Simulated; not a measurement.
```sh
dft run in.yaml --threads 2 --pin off --events-out ev --progress --plain --max-ram 4352MiB
```

```yaml
crystal:
  periodic: [false, false, false]
  atoms:
    - {symbol: Li, position_ang: [-0.759936, -2.747383, 1.751156]}
    - {symbol: N, position_ang: [-0.101090, -1.422533, 0.874632]}
    - {symbol: Si, position_ang: [0.534284, -0.197473, 0.060570]}
    - {symbol: C, position_ang: [-0.361310, 1.170746, -0.670174]}
    - {symbol: H, position_ang: [1.996122, -0.030453, -0.203355]}
    - {symbol: H, position_ang: [-1.441415, 1.254323, -0.600637]}
    - {symbol: H, position_ang: [0.133345, 1.972773, -1.212193]}
basis:
  gaussian: {orbitals: def2-TZVPP}
magnetization: {spin_polarized: true, initial_magnetization: 1}
hamiltonian: {xc: {name: wB97M-V}}
```

Describe the molecule in this file.

It has 7 atoms: 1 carbon, 3 hydrogen, 1 lithium, 1 nitrogen and 1 silicon (CH3LiNSi). Its SMILES string is `[Li][N]=[SiH][CH2]`. Among its groups: Si–H bond. The point group is Cs. It is an open-shell species. All atoms lie on one plane. Coordination: 1 N linear; 1 Si trigonal planar; 1 C trigonal planar.

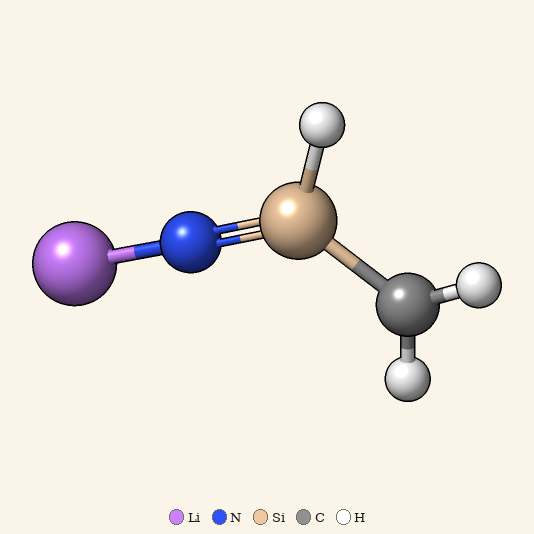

Time and hardware: the wB97M-V/def2-TZVPP run behind this (7 atoms in its input) needed 22 s of wall time on 2 threads of Arm Neoverse V2. The host was shared, and the program was a development build.
